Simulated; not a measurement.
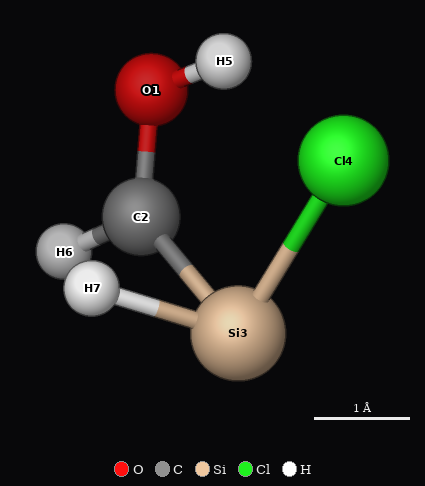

**Figure 1.** The structure as given in the input (ball-and-stick view, seen at a tilt; atoms are numbered from 1 in the order of the input).

**Molecular dynamics of CH$_{3}$ClOSi (part 1 of 4)**

CH$_{3}$ClOSi, computed with RKS PBE-D4/6-31G.

It belongs to a series of runs on one base structure; here: dynamics from the highest image of the converged band. Figures and captions count atoms from 1; the log counts them from 0 in places.

Output
```
Engine: dft, aarch64-unknown-linux-gnu
Functional definition: PBE
  parameter kappa = 0.804
  parameter beta = 0.06672455060314922
  exchange = pbe_x(kappa = kappa, mu = beta*pi^2/3)
  correlation = pbe_c(beta = beta)
630 factors; integrals over basis functions are off by at most 1.9e-4 eV
mean field evaluation 1: about -23512.8866 eV, gradient 4.1e1 eV
mean field evaluation 2: about -23494.4480 eV, gradient 9.7e1 eV
mean field evaluation 4: about -23516.2533 eV, gradient 8.3e0 eV
mean field evaluation 8: about -23516.4433 eV, gradient 2.1e-1 eV
mean field -23516.44339487 eV, -864.2133547436 hartree, gradient 3.9e-5 eV, S^2 0.000000; 0 other end points of the search recorded, 0 dependent functions left out
the calculation of the forces begins
reference -23516.44342168 eV, -864.2133557289 hartree; 24, 24 occupied and 26, 26 virtual orbitals, 630 factors
md step     0: t =     0.00 fs  T =   300.0 K  F+E_penalty+E_count = -23516.61368538 eV  E_kin = 0.193890 eV  conserved = -23516.41979538 eV  (24 SCF iters)
these checks for a lower state are left out or cut short: starts, cluster_reference, orbital_swaps, neighbouring_geometries, increment
630 factors; integrals over basis functions are off by at most 1.9e-4 eV
mean field evaluation 16: about -23516.4415 eV, gradient 8.7e-1 eV
mean field -23516.43489723 eV, -864.2130424611 hartree, gradient 1.1e-5 eV, S^2 0.000000; 0 other end points of the search recorded, 0 dependent functions left out
the calculation of the forces begins
reference -23516.43492405 eV, -864.2130434468 hartree; 24, 24 occupied and 26, 26 virtual orbitals, 630 factors
md step     1: t =     0.50 fs  T =   287.1 K  F+E_penalty+E_count = -23516.60530271 eV  E_kin = 0.185536 eV  conserved = -23516.41976644 eV  (29 SCF iters)
[... from here on the SCF iterations and repeated set-up lines of each step are left out, up to the last step ...]
md step     2: t =     1.00 fs  T =   251.5 K  F+E_penalty+E_count = -23516.58192222 eV  E_kin = 0.162574 eV  conserved = -23516.41934789 eV  (29 SCF iters)
md step     3: t =     1.50 fs  T =   204.2 K  F+E_penalty+E_count = -23516.55062678 eV  E_kin = 0.131988 eV  conserved = -23516.41863857 eV  (29 SCF iters)
md step     4: t =     2.00 fs  T =   162.0 K  F+E_penalty+E_count = -23516.52268604 eV  E_kin = 0.104728 eV  conserved = -23516.41795848 eV  (29 SCF iters)
md step     5: t =     2.50 fs  T =   140.7 K  F+E_penalty+E_count = -23516.50863047 eV  E_kin = 0.090942 eV  conserved = -23516.41768867 eV  (23 SCF iters)
md step     6: t =     3.00 fs  T =   146.4 K  F+E_penalty+E_count = -23516.51260316 eV  E_kin = 0.094616 eV  conserved = -23516.41798693 eV  (23 SCF iters)
md step     7: t =     3.50 fs  T =   172.4 K  F+E_penalty+E_count = -23516.53005198 eV  E_kin = 0.111396 eV  conserved = -23516.41865563 eV  (23 SCF iters)
md step     8: t =     4.00 fs  T =   203.2 K  F+E_penalty+E_count = -23516.55061310 eV  E_kin = 0.131303 eV  conserved = -23516.41931019 eV  (29 SCF iters)
md step     9: t =     4.50 fs  T =   223.1 K  F+E_penalty+E_count = -23516.56382823 eV  E_kin = 0.144170 eV  conserved = -23516.41965870 eV  (29 SCF iters)
md step    10: t =     5.00 fs  T =   222.9 K  F+E_penalty+E_count = -23516.56367823 eV  E_kin = 0.144046 eV  conserved = -23516.41963237 eV  (30 SCF iters)
md step    11: t =     5.50 fs  T =   202.0 K  F+E_penalty+E_count = -23516.54988439 eV  E_kin = 0.130554 eV  conserved = -23516.41933085 eV  (29 SCF iters)
md step    12: t =     6.00 fs  T =   166.6 K  F+E_penalty+E_count = -23516.52659373 eV  E_kin = 0.107685 eV  conserved = -23516.41890823 eV  (29 SCF iters)
md step    13: t =     6.50 fs  T =   126.2 K  F+E_penalty+E_count = -23516.50008613 eV  E_kin = 0.081592 eV  conserved = -23516.41849456 eV  (29 SCF iters)
md step    14: t =     7.00 fs  T =    90.6 K  F+E_penalty+E_count = -23516.47671933 eV  E_kin = 0.058547 eV  conserved = -23516.41817218 eV  (22 SCF iters)
md step    15: t =     7.50 fs  T =    67.4 K  F+E_penalty+E_count = -23516.46154983 eV  E_kin = 0.043567 eV  conserved = -23516.41798294 eV  (23 SCF iters)
md step    16: t =     8.00 fs  T =    61.3 K  F+E_penalty+E_count = -23516.45758129 eV  E_kin = 0.039637 eV  conserved = -23516.41794381 eV  (24 SCF iters)
md step    17: t =     8.50 fs  T =    73.3 K  F+E_penalty+E_count = -23516.46543907 eV  E_kin = 0.047382 eV  conserved = -23516.41805724 eV  (23 SCF iters)
md step    18: t =     9.00 fs  T =   100.6 K  F+E_penalty+E_count = -23516.48331620 eV  E_kin = 0.065002 eV  conserved = -23516.41831431 eV  (25 SCF iters)
md step    19: t =     9.50 fs  T =   136.9 K  F+E_penalty+E_count = -23516.50714774 eV  E_kin = 0.088459 eV  conserved = -23516.41868877 eV  (29 SCF iters)
md step    20: t =    10.00 fs  T =   173.3 K  F+E_penalty+E_count = -23516.53110072 eV  E_kin = 0.111977 eV  conserved = -23516.41912369 eV  (30 SCF iters)
md step    21: t =    10.50 fs  T =   199.7 K  F+E_penalty+E_count = -23516.54856483 eV  E_kin = 0.129048 eV  conserved = -23516.41951723 eV  (29 SCF iters)
md step    22: t =    11.00 fs  T =   207.5 K  F+E_penalty+E_count = -23516.55381857 eV  E_kin = 0.134095 eV  conserved = -23516.41972378 eV  (30 SCF iters)
md step    23: t =    11.50 fs  T =   192.9 K  F+E_penalty+E_count = -23516.54428027 eV  E_kin = 0.124683 eV  conserved = -23516.41959737 eV  (29 SCF iters)
md step    24: t =    12.00 fs  T =   160.2 K  F+E_penalty+E_count = -23516.52261726 eV  E_kin = 0.103527 eV  conserved = -23516.41909035 eV  (29 SCF iters)
md step    25: t =    12.50 fs  T =   122.0 K  F+E_penalty+E_count = -23516.49722189 eV  E_kin = 0.078859 eV  conserved = -23516.41836249 eV  (29 SCF iters)
md step    26: t =    13.00 fs  T =    95.6 K  F+E_penalty+E_count = -23516.47956425 eV  E_kin = 0.061791 eV  conserved = -23516.41777349 eV  (22 SCF iters)
md step    27: t =    13.50 fs  T =    94.5 K  F+E_penalty+E_count = -23516.47872504 eV  E_kin = 0.061053 eV  conserved = -23516.41767206 eV  (22 SCF iters)
md step    28: t =    14.00 fs  T =   120.9 K  F+E_penalty+E_count = -23516.49625776 eV  E_kin = 0.078138 eV  conserved = -23516.41812019 eV  (22 SCF iters)
md step    29: t =    14.50 fs  T =   164.7 K  F+E_penalty+E_count = -23516.52529157 eV  E_kin = 0.106454 eV  conserved = -23516.41883803 eV  (30 SCF iters)
md step    30: t =    15.00 fs  T =   209.2 K  F+E_penalty+E_count = -23516.55463232 eV  E_kin = 0.135197 eV  conserved = -23516.41943562 eV  (29 SCF iters)
md step    31: t =    15.50 fs  T =   239.7 K  F+E_penalty+E_count = -23516.57460845 eV  E_kin = 0.154932 eV  conserved = -23516.41967650 eV  (30 SCF iters)
md step    32: t =    16.00 fs  T =   249.5 K  F+E_penalty+E_count = -23516.58082437 eV  E_kin = 0.161272 eV  conserved = -23516.41955199 eV  (29 SCF iters)
md step    33: t =    16.50 fs  T =   240.4 K  F+E_penalty+E_count = -23516.57455459 eV  E_kin = 0.155361 eV  conserved = -23516.41919334 eV  (29 SCF iters)
md step    34: t =    17.00 fs  T =   220.0 K  F+E_penalty+E_count = -23516.56091395 eV  E_kin = 0.142157 eV  conserved = -23516.41875720 eV  (29 SCF iters)
md step    35: t =    17.50 fs  T =   198.2 K  F+E_penalty+E_count = -23516.54647899 eV  E_kin = 0.128116 eV  conserved = -23516.41836266 eV  (30 SCF iters)
md step    36: t =    18.00 fs  T =   184.6 K  F+E_penalty+E_count = -23516.53737363 eV  E_kin = 0.119294 eV  conserved = -23516.41807980 eV  (25 SCF iters)
md step    37: t =    18.50 fs  T =   185.9 K  F+E_penalty+E_count = -23516.53807478 eV  E_kin = 0.120133 eV  conserved = -23516.41794173 eV  (29 SCF iters)
md step    38: t =    19.00 fs  T =   205.5 K  F+E_penalty+E_count = -23516.55080273 eV  E_kin = 0.132842 eV  conserved = -23516.41796032 eV  (30 SCF iters)
md step    39: t =    19.50 fs  T =   243.2 K  F+E_penalty+E_count = -23516.57528724 eV  E_kin = 0.157152 eV  conserved = -23516.41813542 eV  (30 SCF iters)
md step    40: t =    20.00 fs  T =   294.5 K  F+E_penalty+E_count = -23516.60878349 eV  E_kin = 0.190331 eV  conserved = -23516.41845223 eV  (30 SCF iters)
md step    41: t =    20.50 fs  T =   352.0 K  F+E_penalty+E_count = -23516.64635659 eV  E_kin = 0.227484 eV  conserved = -23516.41887245 eV  (29 SCF iters)
md step    42: t =    21.00 fs  T =   405.8 K  F+E_penalty+E_count = -23516.68157303 eV  E_kin = 0.262256 eV  conserved = -23516.41931659 eV  (29 SCF iters, 3 dispersion substeps)
md step    43: t =    21.50 fs  T =   445.9 K  F+E_penalty+E_count = -23516.70781157 eV  E_kin = 0.288153 eV  conserved = -23516.41965870 eV  (28 SCF iters, 3 dispersion substeps)
md step    44: t =    22.00 fs  T =   465.0 K  F+E_penalty+E_count = -23516.72028408 eV  E_kin = 0.300545 eV  conserved = -23516.41973883 eV  (28 SCF iters, 3 dispersion substeps)
md step    45: t =    22.50 fs  T =   462.6 K  F+E_penalty+E_count = -23516.71843219 eV  E_kin = 0.298996 eV  conserved = -23516.41943665 eV  (28 SCF iters, 3 dispersion substeps)
md step    46: t =    23.00 fs  T =   446.8 K  F+E_penalty+E_count = -23516.70758363 eV  E_kin = 0.288797 eV  conserved = -23516.41878630 eV  (28 SCF iters, 3 dispersion substeps)
md step    47: t =    23.50 fs  T =   433.5 K  F+E_penalty+E_count = -23516.69820266 eV  E_kin = 0.280148 eV  conserved = -23516.41805495 eV  (28 SCF iters, 3 dispersion substeps)
md step    48: t =    24.00 fs  T =   439.6 K  F+E_penalty+E_count = -23516.70176682 eV  E_kin = 0.284122 eV  conserved = -23516.41764484 eV  (29 SCF iters, 3 dispersion substeps)
md step    49: t =    24.50 fs  T =   475.0 K  F+E_penalty+E_count = -23516.72478457 eV  E_kin = 0.306966 eV  conserved = -23516.41781824 eV  (28 SCF iters, 3 dispersion substeps)
md step    50: t =    25.00 fs  T =   536.0 K  F+E_penalty+E_count = -23516.76489233 eV  E_kin = 0.346411 eV  conserved = -23516.41848123 eV  (28 SCF iters, 3 dispersion substeps)
md step    51: t =    25.50 fs  T =   607.9 K  F+E_penalty+E_count = -23516.81215370 eV  E_kin = 0.392888 eV  conserved = -23516.41926544 eV  (28 SCF iters, 3 dispersion substeps)
md step    52: t =    26.00 fs  T =   672.6 K  F+E_penalty+E_count = -23516.85449793 eV  E_kin = 0.434685 eV  conserved = -23516.41981340 eV  (29 SCF iters, 3 dispersion substeps)
md step    53: t =    26.50 fs  T =   716.7 K  F+E_penalty+E_count = -23516.88320170 eV  E_kin = 0.463226 eV  conserved = -23516.41997550 eV  (28 SCF iters, 3 dispersion substeps)
md step    54: t =    27.00 fs  T =   735.9 K  F+E_penalty+E_count = -23516.89540190 eV  E_kin = 0.475601 eV  conserved = -23516.41980121 eV  (27 SCF iters, 3 dispersion substeps)
md step    55: t =    27.50 fs  T =   733.6 K  F+E_penalty+E_count = -23516.89357063 eV  E_kin = 0.474145 eV  conserved = -23516.41942548 eV  (27 SCF iters, 3 dispersion substeps)
md step    56: t =    28.00 fs  T =   718.8 K  F+E_penalty+E_count = -23516.88353010 eV  E_kin = 0.464553 eV  conserved = -23516.41897706 eV  (27 SCF iters, 3 dispersion substeps)
md step    57: t =    28.50 fs  T =   702.2 K  F+E_penalty+E_count = -23516.87240220 eV  E_kin = 0.453851 eV  conserved = -23516.41855089 eV  (27 SCF iters, 3 dispersion substeps)
md step    58: t =    29.00 fs  T =   694.4 K  F+E_penalty+E_count = -23516.86701465 eV  E_kin = 0.448797 eV  conserved = -23516.41821787 eV  (28 SCF iters, 3 dispersion substeps)
md step    59: t =    29.50 fs  T =   703.5 K  F+E_penalty+E_count = -23516.87269798 eV  E_kin = 0.454660 eV  conserved = -23516.41803802 eV  (28 SCF iters, 3 dispersion substeps)
md step    60: t =    30.00 fs  T =   733.8 K  F+E_penalty+E_count = -23516.89231474 eV  E_kin = 0.474257 eV  conserved = -23516.41805795 eV  (28 SCF iters, 3 dispersion substeps)
md step    61: t =    30.50 fs  T =   784.9 K  F+E_penalty+E_count = -23516.92557270 eV  E_kin = 0.507284 eV  conserved = -23516.41828913 eV  (27 SCF iters, 3 dispersion substeps)
md step    62: t =    31.00 fs  T =   851.3 K  F+E_penalty+E_count = -23516.96889189 eV  E_kin = 0.550199 eV  conserved = -23516.41869298 eV  (27 SCF iters, 3 dispersion substeps)
md step    63: t =    31.50 fs  T =   923.5 K  F+E_penalty+E_count = -23517.01602869 eV  E_kin = 0.596843 eV  conserved = -23516.41918544 eV  (28 SCF iters, 3 dispersion substeps)
md step    64: t =    32.00 fs  T =   989.8 K  F+E_penalty+E_count = -23517.05937477 eV  E_kin = 0.639714 eV  conserved = -23516.41966096 eV  (27 SCF iters, 3 dispersion substeps)
md step    65: t =    32.50 fs  T =  1039.1 K  F+E_penalty+E_count = -23517.09158457 eV  E_kin = 0.671568 eV  conserved = -23516.42001636 eV  (28 SCF iters, 3 dispersion substeps)
md step    66: t =    33.00 fs  T =  1063.0 K  F+E_penalty+E_count = -23517.10717870 eV  E_kin = 0.687017 eV  conserved = -23516.42016172 eV  (28 SCF iters, 3 dispersion substeps)
md step    67: t =    33.50 fs  T =  1058.2 K  F+E_penalty+E_count = -23517.10392806 eV  E_kin = 0.683897 eV  conserved = -23516.42003121 eV  (28 SCF iters, 3 dispersion substeps)
md step    68: t =    34.00 fs  T =  1027.7 K  F+E_penalty+E_count = -23517.08382614 eV  E_kin = 0.664213 eV  conserved = -23516.41961313 eV  (28 SCF iters, 3 dispersion substeps)
md step    69: t =    34.50 fs  T =   981.2 K  F+E_penalty+E_count = -23517.05317981 eV  E_kin = 0.634178 eV  conserved = -23516.41900166 eV  (28 SCF iters, 3 dispersion substeps)
md step    70: t =    35.00 fs  T =   932.6 K  F+E_penalty+E_count = -23517.02113177 eV  E_kin = 0.602722 eV  conserved = -23516.41840940 eV  (28 SCF iters, 3 dispersion substeps)
md step    71: t =    35.50 fs  T =   895.0 K  F+E_penalty+E_count = -23516.99652381 eV  E_kin = 0.578447 eV  conserved = -23516.41807702 eV  (28 SCF iters, 3 dispersion substeps)
md step    72: t =    36.00 fs  T =   876.2 K  F+E_penalty+E_count = -23516.98441136 eV  E_kin = 0.566290 eV  conserved = -23516.41812143 eV  (29 SCF iters, 3 dispersion substeps)
md step    73: t =    36.50 fs  T =   875.6 K  F+E_penalty+E_count = -23516.98435726 eV  E_kin = 0.565899 eV  conserved = -23516.41845846 eV  (28 SCF iters, 3 dispersion substeps)
md step    74: t =    37.00 fs  T =   886.1 K  F+E_penalty+E_count = -23516.99157253 eV  E_kin = 0.572689 eV  conserved = -23516.41888355 eV  (27 SCF iters, 3 dispersion substeps)
md step    75: t =    37.50 fs  T =   898.3 K  F+E_penalty+E_count = -23516.99981936 eV  E_kin = 0.580599 eV  conserved = -23516.41922076 eV  (27 SCF iters, 3 dispersion substeps)
md step    76: t =    38.00 fs  T =   904.6 K  F+E_penalty+E_count = -23517.00401149 eV  E_kin = 0.584611 eV  conserved = -23516.41940028 eV  (27 SCF iters, 3 dispersion substeps)
md step    77: t =    38.50 fs  T =   900.4 K  F+E_penalty+E_count = -23517.00136365 eV  E_kin = 0.581933 eV  conserved = -23516.41943084 eV  (27 SCF iters, 3 dispersion substeps)
md step    78: t =    39.00 fs  T =   885.1 K  F+E_penalty+E_count = -23516.99138747 eV  E_kin = 0.572052 eV  conserved = -23516.41933510 eV  (27 SCF iters, 3 dispersion substeps)
md step    79: t =    39.50 fs  T =   861.0 K  F+E_penalty+E_count = -23516.97560978 eV  E_kin = 0.556493 eV  conserved = -23516.41911638 eV  (27 SCF iters, 3 dispersion substeps)
md step    80: t =    40.00 fs  T =   833.5 K  F+E_penalty+E_count = -23516.95746604 eV  E_kin = 0.538681 eV  conserved = -23516.41878473 eV  (27 SCF iters, 3 dispersion substeps)
md step    81: t =    40.50 fs  T =   810.2 K  F+E_penalty+E_count = -23516.94202826 eV  E_kin = 0.523618 eV  conserved = -23516.41841004 eV  (27 SCF iters, 3 dispersion substeps)
md step    82: t =    41.00 fs  T =   799.5 K  F+E_penalty+E_count = -23516.93486261 eV  E_kin = 0.516721 eV  conserved = -23516.41814190 eV  (27 SCF iters, 3 dispersion substeps)
md step    83: t =    41.50 fs  T =   807.2 K  F+E_penalty+E_count = -23516.93981590 eV  E_kin = 0.521673 eV  conserved = -23516.41814308 eV  (28 SCF iters, 3 dispersion substeps)
md step    84: t =    42.00 fs  T =   832.8 K  F+E_penalty+E_count = -23516.95668779 eV  E_kin = 0.538212 eV  conserved = -23516.41847588 eV  (28 SCF iters, 3 dispersion substeps)
md step    85: t =    42.50 fs  T =   868.6 K  F+E_penalty+E_count = -23516.98038913 eV  E_kin = 0.561347 eV  conserved = -23516.41904185 eV  (27 SCF iters, 3 dispersion substeps)
md step    86: t =    43.00 fs  T =   901.7 K  F+E_penalty+E_count = -23517.00239360 eV  E_kin = 0.582751 eV  conserved = -23516.41964220 eV  (27 SCF iters, 3 dispersion substeps)
md step    87: t =    43.50 fs  T =   918.4 K  F+E_penalty+E_count = -23517.01365341 eV  E_kin = 0.593561 eV  conserved = -23516.42009252 eV  (27 SCF iters, 3 dispersion substeps)
md step    88: t =    44.00 fs  T =   908.4 K  F+E_penalty+E_count = -23517.00736857 eV  E_kin = 0.587079 eV  conserved = -23516.42028955 eV  (27 SCF iters, 3 dispersion substeps)
md step    89: t =    44.50 fs  T =   867.1 K  F+E_penalty+E_count = -23516.98061463 eV  E_kin = 0.560408 eV  conserved = -23516.42020641 eV  (27 SCF iters, 3 dispersion substeps)
md step    90: t =    45.00 fs  T =   796.8 K  F+E_penalty+E_count = -23516.93482950 eV  E_kin = 0.514967 eV  conserved = -23516.41986285 eV  (27 SCF iters, 3 dispersion substeps)
md step    91: t =    45.50 fs  T =   705.9 K  F+E_penalty+E_count = -23516.87551447 eV  E_kin = 0.456193 eV  conserved = -23516.41932133 eV  (27 SCF iters, 3 dispersion substeps)
md step    92: t =    46.00 fs  T =   607.3 K  F+E_penalty+E_count = -23516.81121359 eV  E_kin = 0.392513 eV  conserved = -23516.41870038 eV  (28 SCF iters, 3 dispersion substeps)
md step    93: t =    46.50 fs  T =   516.0 K  F+E_penalty+E_count = -23516.75163244 eV  E_kin = 0.333468 eV  conserved = -23516.41816478 eV  (28 SCF iters, 3 dispersion substeps)
md step    94: t =    47.00 fs  T =   444.4 K  F+E_penalty+E_count = -23516.70509566 eV  E_kin = 0.287225 eV  conserved = -23516.41787049 eV  (26 SCF iters, 3 dispersion substeps)
md step    95: t =    47.50 fs  T =   399.7 K  F+E_penalty+E_count = -23516.67618396 eV  E_kin = 0.258296 eV  conserved = -23516.41788845 eV  (28 SCF iters, 3 dispersion substeps)
md step    96: t =    48.00 fs  T =   381.3 K  F+E_penalty+E_count = -23516.66463660 eV  E_kin = 0.246462 eV  conserved = -23516.41817494 eV  (27 SCF iters, 3 dispersion substeps)
md step    97: t =    48.50 fs  T =   382.7 K  F+E_penalty+E_count = -23516.66596833 eV  E_kin = 0.247358 eV  conserved = -23516.41861017 eV  (28 SCF iters, 3 dispersion substeps)
md step    98: t =    49.00 fs  T =   393.3 K  F+E_penalty+E_count = -23516.67325799 eV  E_kin = 0.254188 eV  conserved = -23516.41906955 eV  (27 SCF iters, 3 dispersion substeps)
md step    99: t =    49.50 fs  T =   401.7 K  F+E_penalty+E_count = -23516.67910997 eV  E_kin = 0.259648 eV  conserved = -23516.41946210 eV  (27 SCF iters, 3 dispersion substeps)
md step   100: t =    50.00 fs  T =   398.4 K  F+E_penalty+E_count = -23516.67719760 eV  E_kin = 0.257477 eV  conserved = -23516.41972034 eV  (28 SCF iters, 3 dispersion substeps)
md step   101: t =    50.50 fs  T =   377.1 K  F+E_penalty+E_count = -23516.66346643 eV  E_kin = 0.243694 eV  conserved = -23516.41977277 eV  (27 SCF iters, 3 dispersion substeps)
md step   102: t =    51.00 fs  T =   336.9 K  F+E_penalty+E_count = -23516.63731594 eV  E_kin = 0.217770 eV  conserved = -23516.41954596 eV  (28 SCF iters, 3 dispersion substeps)
md step   103: t =    51.50 fs  T =   284.1 K  F+E_penalty+E_count = -23516.60265416 eV  E_kin = 0.183632 eV  conserved = -23516.41902249 eV  (27 SCF iters, 3 dispersion substeps)
md step   104: t =    52.00 fs  T =   231.5 K  F+E_penalty+E_count = -23516.56796287 eV  E_kin = 0.149640 eV  conserved = -23516.41832260 eV  (29 SCF iters, 3 dispersion substeps)
md step   105: t =    52.50 fs  T =   195.8 K  F+E_penalty+E_count = -23516.54424928 eV  E_kin = 0.126529 eV  conserved = -23516.41772073 eV  (28 SCF iters, 3 dispersion substeps)
md step   106: t =    53.00 fs  T =   190.8 K  F+E_penalty+E_count = -23516.54080222 eV  E_kin = 0.123286 eV  conserved = -23516.41751620 eV  (23 SCF iters, 3 dispersion substeps)
md step   107: t =    53.50 fs  T =   221.1 K  F+E_penalty+E_count = -23516.56073311 eV  E_kin = 0.142911 eV  conserved = -23516.41782237 eV  (23 SCF iters, 3 dispersion substeps)
md step   108: t =    54.00 fs  T =   279.8 K  F+E_penalty+E_count = -23516.59932470 eV  E_kin = 0.180852 eV  conserved = -23516.41847292 eV  (29 SCF iters, 3 dispersion substeps)
```

The PBE-D4/6-31G dynamics run behind this (7 atoms in its input) needed 6.5 min of wall time on one thread of Arm Neoverse V1, with a peak memory of 0.093 GiB. The command was `dft run input.yaml --threads 1 --pin off --max-ram 2048MiB --backend cpu --events-out ev --progress --plain --runs-dir out`. The host was shared, and the program was a development build.
